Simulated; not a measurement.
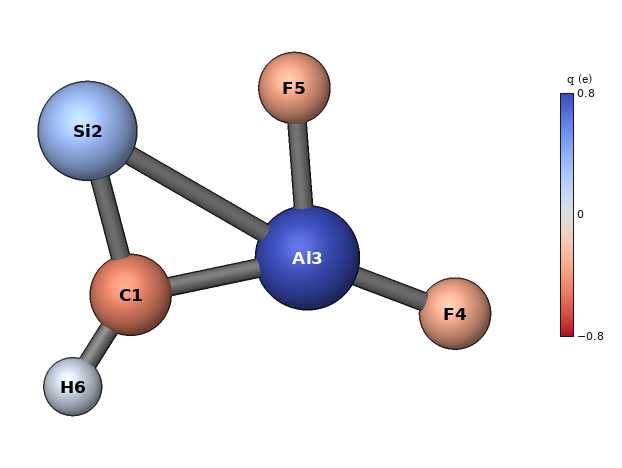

Atoms are coloured by their Mulliken charges. The geometry was computed by an optimisation with PBE-D4/def2-SVP. No frequency run is at hand to confirm it as a minimum. Level of theory: RKS PBE-D4/def2-SVP.

Question: Which atom carries the highest charge (most positive or least negative)?

Answer: Al3 (0.79 e).

Question: And the lowest?

Answer: C1 (−0.47 e).

Give the Mulliken charges atom by atom.

```json
{"atom": "C1", "value (e)": "−0.47"}
{"atom": "Si2", "value (e)": "0.30"}
{"atom": "Al3", "value (e)": "0.79"}
{"atom": "F4", "value (e)": "−0.33"}
{"atom": "F5", "value (e)": "−0.35"}
{"atom": "H6", "value (e)": "0.07"}
```

Mulliken values depend strongly on the basis set and can even reverse the polarity of a bond.

The run behind this (6 atoms in its input) needed 18 s of wall time on 2 threads of Arm Neoverse V2. The host was shared with other jobs. The program was a development build.
